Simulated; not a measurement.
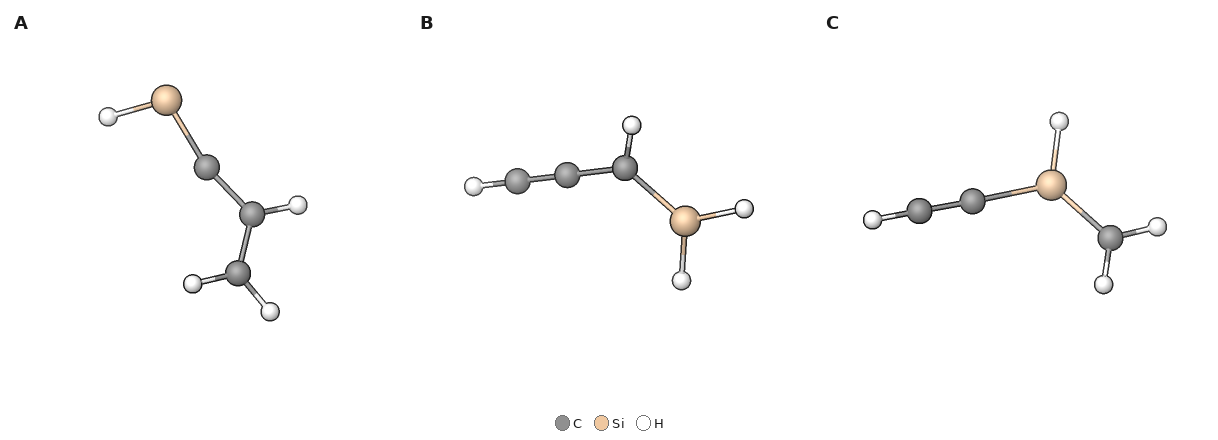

3 stationary structures of one formula. Geometries: PBE0-D4/def2-TZVP. Electronic energies: RHF-CCSD(T) (frozen core)/def2-TZVPP, without zero-point energy. No frequency run is at hand to confirm each as a minimum. Each is one conformer, not always the lowest.

**Which structure is the most stable?**

C is lowest (Cs); B lies 9.1 kcal/mol above it (Cs), A lies 27.8 kcal/mol above it (C1).

Timing: 3 timed runs behind this (CCSD(T)/def2-TZVPP; inputs of 8 atoms) needed 40 to 49 s of wall time each, on 2 threads of Arm Neoverse V2. The hosts were shared, so the times are rough. The program was a development build.
